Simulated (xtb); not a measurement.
# Frequency calculation of C$_{2}$H$_{7}$NZn (part 2 of 2)

Continued. System: C$_{2}$H$_{7}$NZn. Method: GFN2-xTB (xtb 6.7.1). The geometry was optimised with GFN2-xTB.

Geometry of the input (Å):
```
C  -0.3065  1.1673  -0.5227
N  -0.1209  -0.2051  -0.1061
C  0.9860  -0.3065  0.8188
Zn -1.2763  -1.5642  -0.4931
H  -1.1415  1.2409  -1.2213
H  -0.5109  1.8274  0.3342
H  0.5963  1.5460  -1.0233
H  0.8217  0.3081  1.7173
H  1.1245  -1.3427  1.1308
H  1.9176  0.0395  0.3481
H  -2.0901  -2.7109  -0.9827
```

## Output, continued
```
 ---------------------------------------------------------------------------
     1   6 C    3.992 --     2 N    1.028     6 H    0.975     7 H    0.974
                             5 H    0.972
     2   7 N    3.201 --     3 C    1.028     1 C    1.028     4 Zn   0.908
                            11 H    0.179
     3   6 C    3.992 --     2 N    1.028     8 H    0.975    10 H    0.974
                             9 H    0.973
     4  30 Zn   1.801 --     2 N    0.908    11 H    0.802
     5   1 H    0.999 --     1 C    0.972
     6   1 H    1.000 --     1 C    0.975
     7   1 H    1.000 --     1 C    0.974
     8   1 H    1.000 --     3 C    0.975
     9   1 H    0.999 --     3 C    0.973
    10   1 H    1.000 --     3 C    0.974
    11   1 H    0.997 --     4 Zn   0.802     2 N    0.179
 ---------------------------------------------------------------------------

Topologies differ in total number of bonds
Writing topology from bond orders to xtbtopo.mol

molecular dipole:
                 x           y           z       tot (Debye)
 q only:       -0.232      -0.249      -0.051
   full:       -0.115       0.002       0.115       0.412
molecular quadrupole (traceless):
                xx          xy          yy          xz          yz          zz
 q only:        0.229       0.681       0.482       0.574      -0.189      -0.711
  q+dip:        0.410       0.184      -0.119      -0.095      -0.448      -0.291
Molecule has the following symmetry elements: (sigma)
It seems to be the Cs point group
   full:        0.321      -2.173      -0.993      -0.190      -1.941       0.672

           -------------------------------------------------
          |               Frequency Printout                |
           -------------------------------------------------
 projected vibrational frequencies (cm⁻¹)
eigval :       -0.00    -0.00     0.00     0.00     0.00     0.00
eigval :       54.04    54.29   232.32   250.94   286.48   288.16
eigval :      295.86   485.10   985.86  1060.95  1103.69  1131.67
eigval :     1174.28  1237.03  1418.60  1428.63  1474.77  1481.45
eigval :     1509.78  1514.65  1721.67  2828.05  2828.83  2869.08
eigval :     2879.74  2967.45  2970.06
 reduced masses (amu)
   1: 17.91   2: 31.36   3: 21.17   4: 53.20   5: 34.56   6: 31.99   7: 10.30   8: 10.19
   9:  1.43  10:  1.85  11: 19.77  12:  8.83  13: 12.41  14: 12.71  15:  9.01  16:  3.67
  17:  3.05  18:  4.26  19: 12.33  20:  7.91  21:  2.36  22:  2.71  23:  1.56  24:  1.56
  25:  1.61  26:  1.55  27:  2.04  28:  1.88  29:  1.91  30:  1.51  31:  1.42  32:  1.67
  33:  1.69
 IR intensities (km·mol⁻¹)
   1:  0.05   2:  0.00   3:  0.04   4:  0.02   5:  0.04   6:  0.01   7: 33.87   8: 23.62
   9:  0.28  10: 39.12  11:  5.69  12: 94.32  13:  2.34  14: 12.38  15: 58.14  16:  3.56
  17:  0.21  18:  5.61  19: 39.71  20:  8.17  21:  6.61  22: 11.12  23:  0.17  24:  1.76
  25:  8.65  26:  3.80  27:406.32  28:191.40  29:  2.93  30: 25.18  31:217.89  32: 73.89
  33: 25.41
 Raman intensities (Ä⁴*amu⁻¹)
   1:  0.00   2:  0.00   3:  0.00   4:  0.00   5:  0.00   6:  0.00   7:  0.00   8:  0.00
   9:  0.00  10:  0.00  11:  0.00  12:  0.00  13:  0.00  14:  0.00  15:  0.00  16:  0.00
  17:  0.00  18:  0.00  19:  0.00  20:  0.00  21:  0.00  22:  0.00  23:  0.00  24:  0.00
  25:  0.00  26:  0.00  27:  0.00  28:  0.00  29:  0.00  30:  0.00  31:  0.00  32:  0.00
  33:  0.00
 output can be read by thermo (or use thermo option).
 writing <g98.out> molden fake output.
 recommended (thermochemical) frequency scaling factor: 1.0
           -------------------------------------------------
          |             Thermodynamic Functions             |
           -------------------------------------------------

cs  symmetry found (for desy threshold:  0.10E+00) used in thermo

          ...................................................
          :                      SETUP                      :
          :.................................................:
          :  # frequencies                          27      :
          :  # imaginary freq.                       0      :
          :  linear?                             false      :
          :  only rotor calc.                    false      :
          :  symmetry                               cs      :
          :  rotational number                       1      :
          :  scaling factor                  1.0000000      :
          :  rotor cutoff                   50.0000000 cm⁻¹ :
          :  imag. cutoff                  -20.0000000 cm⁻¹ :
          :.................................................:

    mode    ω/cm⁻¹     T·S(HO)/kcal·mol⁻¹    T·S(FR)/kcal·mol⁻¹   T·S(vib)
   ------------------------------------------------------------------------
       1     54.04    -1.39055 ( 57.70%)    -1.03293 ( 42.30%)    -1.23928
       2     54.29    -1.38775 ( 58.16%)    -1.03152 ( 41.84%)    -1.23872
       3    232.32    -0.55484 ( 99.79%)    -0.60135 (  0.21%)    -0.55494
       4    250.94    -0.51401 ( 99.84%)    -0.57852 (  0.16%)    -0.51411
       5    286.48    -0.44563 ( 99.91%)    -0.53929 (  0.09%)    -0.44571
       6    288.16    -0.44267 ( 99.91%)    -0.53756 (  0.09%)    -0.44275
       7    295.86    -0.42939 ( 99.92%)    -0.52976 (  0.08%)    -0.42948
   ------------------------------------------------------------------------

   temp. (K)  partition function   enthalpy   heat capacity  entropy
                                   cal/mol     cal/K/mol   cal/K/mol   J/K/mol
 298.15  VIB   107.                 2739.556     15.212     17.469
         ROT  0.107E+06              888.752      2.981     25.988
         INT  0.114E+08             3628.308     18.193     43.458
         TR   0.112E+28             1481.254      4.968     39.996
         TOT                        5109.5624    23.1612    83.4541   349.1718

       T/K    H(0)-H(T)+PV         H(T)/Eh          T*S/Eh         G(T)/Eh
   ------------------------------------------------------------------------
    298.15    0.814261E-02    0.913719E-01    0.396517E-01    0.517202E-01
   ------------------------------------------------------------------------

         :::::::::::::::::::::::::::::::::::::::::::::::::::::
         ::                  THERMODYNAMIC                  ::
         :::::::::::::::::::::::::::::::::::::::::::::::::::::
         :: total free energy         -11.240033831983 Eh   ::
         ::.................................................::
         :: total energy              -11.291753986127 Eh   ::
         :: zero point energy           0.083229264783 Eh   ::
         :: G(RRHO) w/o ZPVE           -0.031509110639 Eh   ::
         :: G(RRHO) contrib.            0.051720154144 Eh   ::
         :::::::::::::::::::::::::::::::::::::::::::::::::::::

           -------------------------------------------------
          | TOTAL ENERGY              -11.291753986127 Eh   |
          | TOTAL ENTHALPY            -11.200382115328 Eh   |
          | TOTAL FREE ENERGY         -11.240033831983 Eh   |
          | GRADIENT NORM               0.000018839648 Eh/α |
          | HOMO-LUMO GAP               4.132214880834 eV   |
           -------------------------------------------------

------------------------------------------------------------------------
------------------------------------------------------------------------
 total:
 *  cpu-time:     0 d,  0 h,  0 min,  0.222 sec
 * ratio c/w:     0.998 speedup
 SCF:
 *  cpu-time:     0 d,  0 h,  0 min,  0.005 sec
 * ratio c/w:     1.000 speedup
 analytical hessian:
 *  cpu-time:     0 d,  0 h,  0 min,  0.204 sec
 * ratio c/w:     0.998 speedup
```

## File vibspectrum
```
$vibrational spectrum
#  mode     symmetry     wave number   IR intensity    selection rules
#                         cm**(-1)      (km*mol⁻¹)        IR
     1                      -0.00         0.00000          -
     2                      -0.00         0.00000          -
     3                       0.00         0.00000          -
     4                       0.00         0.00000          -
     5                       0.00         0.00000          -
     6                       0.00         0.00000          -
     7        a             54.04        33.86715         YES
     8        a             54.29        23.62231         YES
     9        a            232.32         0.27809         YES
    10        a            250.94        39.11909         YES
    11        a            286.48         5.69419         YES
    12        a            288.16        94.32303         YES
    13        a            295.86         2.34411         YES
    14        a            485.10        12.37846         YES
    15        a            985.86        58.14483         YES
    16        a           1060.95         3.56464         YES
    17        a           1103.69         0.21239         YES
    18        a           1131.67         5.60936         YES
    19        a           1174.28        39.70838         YES
    20        a           1237.03         8.16751         YES
    21        a           1418.60         6.60553         YES
    22        a           1428.63        11.11839         YES
    23        a           1474.77         0.16514         YES
    24        a           1481.45         1.75980         YES
    25        a           1509.78         8.65287         YES
    26        a           1514.65         3.79834         YES
    27        a           1721.67       406.32294         YES
    28        a           2828.05       191.39922         YES
    29        a           2828.83         2.92643         YES
    30        a           2869.08        25.17569         YES
    31        a           2879.74       217.88699         YES
    32        a           2967.45        73.88972         YES
    33        a           2970.06        25.40963         YES
$end
```

## Standard error
```
normal termination of xtb
```

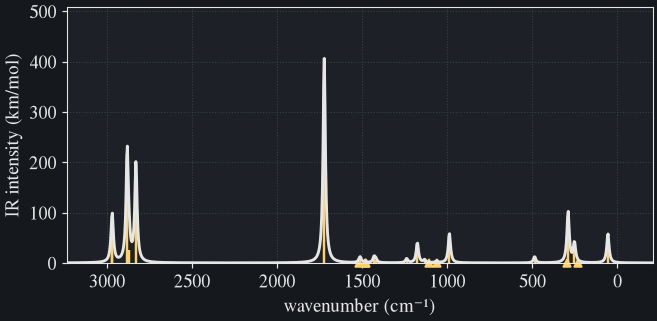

*Harmonic infrared spectrum, unscaled: sticks (degenerate modes added up, dark ones marked on the axis) with a Lorentzian envelope of 16 cm⁻¹ full width, scaled to the tallest stick.*

27 modes from 54 to 2970 cm⁻¹, none imaginary. The strongest line is at 1722 cm⁻¹ (406 km/mol).

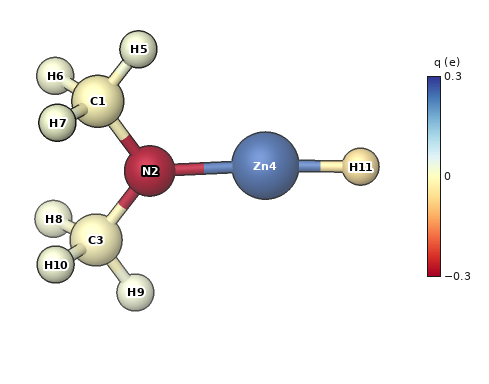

*Mulliken charges, as the colour of each atom (ball-and-stick view, seen at a tilt; atoms are numbered from 1 in the order of the input).*

By element: C −0.02 to −0.01, N −0.29, Zn +0.25 and H −0.06 to +0.02 e.

## Summary

| quantity | value |
| --- | --- |
| outcome | converged |
| electrons treated | 22 |
| total energy | −11.291754 hartree |
| dispersion energy | −0.005518 hartree |
| basis functions | 23 |
| HOMO | −8.70 eV |
| LUMO | −4.57 eV |
| zero-point energy | 0.083229 hartree |
| dipole moment | 0.41 D |
| wavenumbers, lowest and highest | 54 and 2970 cm⁻¹ |
| peak memory | 0.071 GiB |

Settings noted for this run: method = gfn2-xtb; task = frequencies; x = {"hess_scc_accuracy": 0.3}; geo = {"prev": "A"}.
